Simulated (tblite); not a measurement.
## C$_{4}$H$_{5}$F$_{3}$S (charge −1): geometry relaxation (part 1 of 2)

The run: geometry relaxation of C$_{4}$H$_{5}$F$_{3}$S, charge −1, multiplicity 2, SMILES [CH2-][C](SC)C(F)(F)F. Method and program: GFN2-xTB geometry optimisation, gas phase (tblite 0.8.0).

It belongs to a series of runs on one base structure; here: electron added.

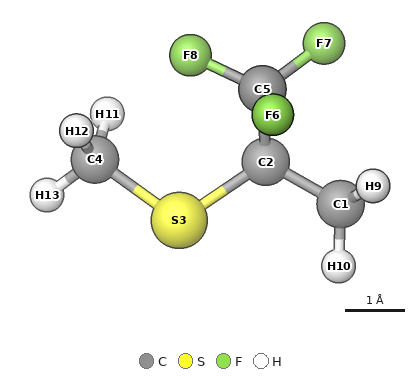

Fig. 1: The input geometry (ball-and-stick view, seen at a tilt; atoms are numbered from 1 in the order of the input).

## Results in brief

- outcome: converged
- total energy: −781.0256 eV
- hardware: 1 CPU thread, shared host
- wall time: 0.72 s
- peak memory: 0.18 GiB

## Input file
```
{"job": {"kind": "relax", "xc": "GFN2-xTB", "basis": "xTB"}, "charge": -1, "multiplicity": 2}
C     -1.747800     0.704500    -1.272600
C     -0.512800     0.113600    -0.719300
S      0.650800     1.275200     0.008000
C      2.076300     0.383400     0.617800
C     -0.792900    -1.069700     0.227300
F     -1.575300    -0.595800     1.249800
F     -1.456900    -1.984000    -0.590700
F      0.438400    -1.529900     0.646900
H     -2.624200     0.378000    -0.713500
H     -1.691400     1.751500    -1.547600
H      2.309000    -0.452300    -0.106800
H      1.957200    -0.028600     1.641300
H      2.965200     1.054600     0.541600
```

The first line tells a small driver script what to run in tblite; the rest is the geometry in Å.

Run as:
```bash
OMP_NUM_THREADS=1 python <driver script> task.json out
```

## What the program printed
```
step      E/eV     max force
  0    -779.54310    4.565
  1    -780.10684    2.133
  2    -780.42891    1.458
  3    -780.50975    0.701
  4    -780.55439    0.388
  5    -780.57273    0.458
  6    -780.60133    0.677
  7    -780.62124    0.614
  8    -780.64326    0.357
  9    -780.65918    0.359
 10    -780.67248    0.290
 11    -780.68508    0.304
 12    -780.69611    0.286
 13    -780.70367    0.181
 14    -780.70955    0.180
 15    -780.71512    0.180
 16    -780.72069    0.242
 17    -780.72648    0.251
 18    -780.73217    0.191
 19    -780.73839    0.257
 20    -780.74711    0.276
 21    -780.76062    0.363
 22    -780.77684    0.395
 23    -780.78968    0.361
 24    -780.80226    0.312
 25    -780.81289    0.328
 26    -780.82204    0.411
 27    -780.83595    0.361
 28    -780.84907    0.303
 29    -780.85893    0.207
 30    -780.86665    0.296
 31    -780.87659    0.304
 32    -780.88356    0.300
 33    -780.89036    0.297
 34    -780.89626    0.227
 35    -780.90584    0.210
 36    -780.91103    0.287
 37    -780.91867    0.237
 38    -780.92559    0.211
 39    -780.93005    0.207
 40    -780.93700    0.285
 41    -780.94364    0.281
 42    -780.94960    0.185
 43    -780.95359    0.181
 44    -780.95677    0.139
 45    -780.95988    0.139
 46    -780.96231    0.167
 47    -780.96372    0.100
 48    -780.96468    0.078
 49    -780.96548    0.088
 50    -780.96655    0.116
 51    -780.96783    0.122
 52    -780.96968    0.123
 53    -780.97144    0.106
 54    -780.97265    0.074
 55    -780.97342    0.105
 56    -780.97420    0.088
 57    -780.97583    0.069
 58    -780.97723    0.072
 59    -780.97824    0.070
 60    -780.97876    0.061
 61    -780.97933    0.066
 62    -780.98007    0.069
 63    -780.98096    0.085
 64    -780.98183    0.095
 65    -780.98280    0.109
 66    -780.98408    0.117
 67    -780.98618    0.115
 68    -780.98767    0.079
 69    -780.98870    0.069
 70    -780.98929    0.066
 71    -780.98995    0.064
 72    -780.99065    0.064
 73    -780.99132    0.070
 74    -780.99187    0.073
 75    -780.99238    0.069
 76    -780.99295    0.056
 77    -780.99368    0.063
 78    -780.99432    0.074
 79    -780.99506    0.092
 80    -780.99590    0.084
 81    -780.99712    0.114
 82    -780.99833    0.127
 83    -780.99985    0.092
 84    -781.00099    0.075
 85    -781.00158    0.078
 86    -781.00201    0.085
 87    -781.00244    0.052
 88    -781.00312    0.055
 89    -781.00341    0.059
 90    -781.00407    0.082
 91    -781.00503    0.082
 92    -781.00712    0.110
 93    -781.01022    0.126
 94    -781.01350    0.115
 95    -781.01206    0.266
 96    -781.01634    0.075
 97    -781.01707    0.072
 98    -781.01801    0.083
 99    -781.01862    0.077
100    -781.01945    0.051
101    -781.01975    0.036
102    -781.02002    0.036
103    -781.02030    0.048
104    -781.02066    0.055
105    -781.02096    0.051
106    -781.02127    0.039
107    -781.02159    0.034
108    -781.02203    0.027
109    -781.02227    0.022
110    -781.02244    0.016
111    -781.02251    0.019
112    -781.02253    0.016
113    -781.02257    0.025
114    -781.02265    0.023
115    -781.02277    0.033
116    -781.02298    0.051
117    -781.02316    0.048
118    -781.02328    0.034
119    -781.02346    0.033
120    -781.02354    0.026
121    -781.02361    0.017
122    -781.02364    0.017
123    -781.02367    0.017
124    -781.02371    0.018
125    -781.02374    0.017
126    -781.02377    0.014
127    -781.02379    0.012
128    -781.02382    0.015
129    -781.02387    0.020
130    -781.02395    0.025
131    -781.02409    0.030
132    -781.02433    0.048
133    -781.02467    0.060
134    -781.02506    0.053
135    -781.02537    0.044
136    -781.02533    0.052
137    -781.02557    0.020
138    -781.02559    0.010
139    -781.02561    0.012
140    -781.02561    0.004
```

## Trajectory as extended XYZ (Å, eV, eV/Å), 17 of the 141 frames kept, from step=0 to step=140
```
13
Properties=species:S:1:pos:R:3:forces:R:3 step=0 energy=-779.54310
C    -1.7478    0.7045   -1.2726    1.7260  -0.8100   1.2680
C    -0.5128    0.1136   -0.7193   -1.4570  -0.1670  -0.6950
S     0.6508    1.2752    0.0080   -0.1800   1.2260   0.3900
C     2.0763    0.3834    0.6178    1.6770  -0.9800  -0.8490
C    -0.7929   -1.0697    0.2273    0.8220   3.2720  -3.0760
F    -1.5753   -0.5958    1.2498    0.2360  -1.8870   0.4970
F    -1.4569   -1.9840   -0.5907    0.5030  -0.1890   1.9750
F     0.4384   -1.5299    0.6469   -2.1060  -1.2520   0.5390
H    -2.6242    0.3780   -0.7135   -0.2540   0.2290  -0.5050
H    -1.6914    1.7515   -1.5476   -0.0850  -0.2550  -0.0670
H     2.3090   -0.4523   -0.1068   -0.2400   0.6080   0.7950
H     1.9572   -0.0286    1.6413    0.0760   0.4360  -0.6610
H     2.9652    1.0546    0.5416   -0.7180  -0.2310   0.3900
13
Properties=species:S:1:pos:R:3:forces:R:3 step=9 energy=-780.65918
C    -1.6979    0.7510   -1.1560   -0.1430  -0.0350  -0.0090
C    -0.5319    0.1587   -0.6978    0.0240   0.1510   0.0990
S     0.7241    1.4411    0.0959   -0.0010  -0.1480   0.0230
C     2.1425    0.3924    0.5572   -0.1000   0.0940   0.1100
C    -0.7846   -1.0073    0.1721   -0.0240  -0.0120  -0.0420
F    -1.5606   -0.7876    1.2957   -0.0740  -0.0480   0.2470
F    -1.4736   -1.9985   -0.4801    0.1370   0.1640  -0.0110
F     0.2970   -1.6683    0.6855   -0.2000   0.1120  -0.1840
H    -2.6742    0.3850   -0.8482    0.0450  -0.0030  -0.1020
H    -1.6995    1.7107   -1.6587    0.1880  -0.3040   0.0290
H     2.2915   -0.4451   -0.1191   -0.0330   0.1720  -0.1560
H     1.9625    0.0113    1.5579    0.0380  -0.0680   0.0920
H     3.0003    1.0569    0.5779    0.1440  -0.0750  -0.0950
13
Properties=species:S:1:pos:R:3:forces:R:3 step=18 energy=-780.73217
C    -1.6892    0.7336   -1.1612    0.0660   0.0380  -0.0120
C    -0.5562    0.1964   -0.5894    0.1220   0.1230   0.0770
S     0.7126    1.4873    0.1956   -0.0540  -0.1320   0.1270
C     2.1477    0.4136    0.5515   -0.0810   0.0470  -0.0140
C    -0.8130   -0.9889    0.2266   -0.0110  -0.0480  -0.0330
F    -1.5808   -0.8913    1.3903   -0.0060   0.1180   0.0880
F    -1.5097   -1.9103   -0.5022    0.0820  -0.1420   0.0480
F     0.2786   -1.6728    0.6713   -0.0810  -0.0490  -0.0390
H    -2.6859    0.3606   -0.9372    0.1310   0.1040  -0.0880
H    -1.6063    1.6280   -1.7560   -0.0770  -0.0630   0.0030
H     2.2351   -0.3630   -0.2027   -0.0370   0.0000  -0.0260
H     2.0207   -0.0255    1.5390   -0.0120  -0.0750  -0.0500
H     3.0419    1.0327    0.5568   -0.0440   0.0800  -0.0820
13
Properties=species:S:1:pos:R:3:forces:R:3 step=26 energy=-780.82204
C    -1.5736    0.7154   -1.2406   -0.0760   0.0730   0.1350
C    -0.5241    0.2541   -0.4400   -0.2200   0.0780  -0.1450
S     0.5489    1.4149    0.5037    0.1510  -0.0470   0.0640
C     2.1017    0.4121    0.5108   -0.1540   0.0740  -0.0100
C    -0.8354   -0.9609    0.3151    0.1650  -0.2320  -0.2970
F    -1.5698   -0.9079    1.4853   -0.0740   0.1030   0.1060
F    -1.5254   -1.8516   -0.4540   -0.1270  -0.0450   0.0650
F     0.2604   -1.6973    0.6978   -0.0470   0.0460   0.1350
H    -2.5888    0.3611   -1.0685    0.1650  -0.0180  -0.2050
H    -1.4792    1.5825   -1.8818    0.1500  -0.1390   0.2640
H     2.1019   -0.2636   -0.3381   -0.0350   0.0140  -0.0660
H     2.1378   -0.1553    1.4394    0.0610   0.0430  -0.0710
H     2.9413    1.0971    0.4532    0.0410   0.0490   0.0240
13
Properties=species:S:1:pos:R:3:forces:R:3 step=35 energy=-780.90584
C    -1.4899    0.7365   -1.2217   -0.0760  -0.0530  -0.0950
C    -0.5389    0.2355   -0.3472    0.0280   0.2060   0.0310
S     0.4718    1.3361    0.7481    0.0740  -0.1210  -0.1360
C     2.0670    0.4431    0.4545   -0.0500   0.0070  -0.0130
C    -0.8783   -0.9851    0.3764    0.0490  -0.0360  -0.0140
F    -1.5973   -0.8803    1.5474   -0.1010  -0.0490   0.1130
F    -1.5963   -1.8665   -0.3704   -0.0790  -0.1130  -0.0160
F     0.2147   -1.7192    0.7636   -0.0690  -0.1130   0.0850
H    -2.4771    0.2991   -1.3239    0.1490   0.0050   0.0090
H    -1.2694    1.5846   -1.8436    0.0280   0.0930   0.0870
H     1.9566   -0.1315   -0.4647    0.0860   0.1090   0.0330
H     2.2690   -0.2308    1.2866   -0.0370   0.0710  -0.0320
H     2.8635    1.1790    0.3774   -0.0010  -0.0070  -0.0520
13
Properties=species:S:1:pos:R:3:forces:R:3 step=44 energy=-780.95677
C    -1.3662    0.7153   -1.2528   -0.1300  -0.0390  -0.0320
C    -0.5780    0.2083   -0.2186    0.0450   0.1110   0.0400
S     0.4188    1.2693    0.8082    0.0610  -0.0650   0.0240
C     2.0742    0.4920    0.3743    0.0530   0.0170  -0.0350
C    -0.9629   -1.0284    0.4556    0.0490   0.0210   0.0220
F    -1.7025   -0.9369    1.6264   -0.1100   0.0440  -0.0040
F    -1.6893   -1.8802   -0.3142   -0.0050   0.0030  -0.0240
F     0.1012   -1.7942    0.8727    0.0010  -0.0390  -0.0400
H    -2.2943    0.2456   -1.5404    0.0390   0.0000   0.0320
H    -1.1320    1.6682   -1.6936    0.0560  -0.0850   0.0490
H     1.9400    0.0059   -0.5876    0.0650  -0.0600   0.0320
H     2.3487   -0.2271    1.1448   -0.0690   0.0160  -0.0950
H     2.8378    1.2627    0.3075   -0.0540   0.0780   0.0310
13
Properties=species:S:1:pos:R:3:forces:R:3 step=52 energy=-780.96968
C    -1.3437    0.7061   -1.2296    0.0580   0.0680   0.0090
C    -0.6029    0.2159   -0.1500   -0.0040   0.0110  -0.1070
S     0.4199    1.2400    0.8492   -0.0440  -0.0320  -0.0060
C     2.0895    0.5114    0.3344    0.0820  -0.0020   0.0040
C    -1.0010   -1.0322    0.4883    0.0430  -0.0320  -0.0190
F    -1.7682   -0.9566    1.6381   -0.0850   0.0160   0.0870
F    -1.7198   -1.8564   -0.3166   -0.0410  -0.0380  -0.0400
F     0.0458   -1.8234    0.9029    0.0000   0.0160   0.0180
H    -2.2326    0.2154   -1.5860    0.0080  -0.0040   0.0500
H    -1.0606    1.6426   -1.6751   -0.0180  -0.0520   0.0070
H     1.9736    0.0524   -0.6429   -0.0320   0.0160   0.0190
H     2.3791   -0.2326    1.0736    0.0220   0.0450  -0.0680
H     2.8165    1.3181    0.2959    0.0100  -0.0130   0.0450
13
Properties=species:S:1:pos:R:3:forces:R:3 step=61 energy=-780.97933
C    -1.3024    0.7091   -1.1927    0.0330  -0.0110  -0.0060
C    -0.6247    0.1880   -0.0859    0.0500  -0.0010  -0.0120
S     0.4201    1.1463    0.9272   -0.0050   0.0400   0.0080
C     2.1229    0.5554    0.2781    0.0380   0.0020   0.0290
C    -1.0760   -1.0547    0.5299    0.0370  -0.0100  -0.0160
F    -1.8964   -0.9617    1.6482   -0.0280   0.0110  -0.0050
F    -1.7819   -1.8629   -0.3039   -0.0330  -0.0060  -0.0280
F    -0.0662   -1.8612    0.9852    0.0110  -0.0150   0.0480
H    -2.1188    0.1787   -1.6444   -0.0660  -0.0050   0.0000
H    -0.9507    1.6106   -1.6567    0.0020  -0.0030   0.0200
H     1.9798    0.1838   -0.7302   -0.0010   0.0250  -0.0080
H     2.4858   -0.2322    0.9311   -0.0110  -0.0300  -0.0140
H     2.8042    1.4011    0.2963   -0.0260   0.0030  -0.0150
13
Properties=species:S:1:pos:R:3:forces:R:3 step=70 energy=-780.98929
C    -1.2849    0.6803   -1.1808    0.0320  -0.0210   0.0010
C    -0.5558    0.1246   -0.1233   -0.0440   0.0430   0.0250
S     0.4582    1.1127    0.9334   -0.0220  -0.0100  -0.0080
C     2.1433    0.5836    0.2700    0.0410  -0.0340  -0.0100
C    -1.0884   -1.0732    0.5212    0.0240   0.0040  -0.0080
F    -1.9867   -0.9060    1.5766   -0.0130  -0.0010  -0.0440
F    -1.7682   -1.8856   -0.3324   -0.0070  -0.0320   0.0150
F    -0.1498   -1.8945    1.0778    0.0400   0.0160   0.0260
H    -2.1707    0.2021   -1.5592   -0.0280   0.0290   0.0010
H    -0.9493    1.5863   -1.6485    0.0180  -0.0130   0.0080
H     2.0172    0.2690   -0.7613   -0.0180   0.0230   0.0070
H     2.5214   -0.2394    0.8733   -0.0160   0.0400  -0.0300
H     2.8093    1.4406    0.3356   -0.0060  -0.0440   0.0180
```

Hardware: one thread of Arm Neoverse V2. The machine was shared with other jobs.
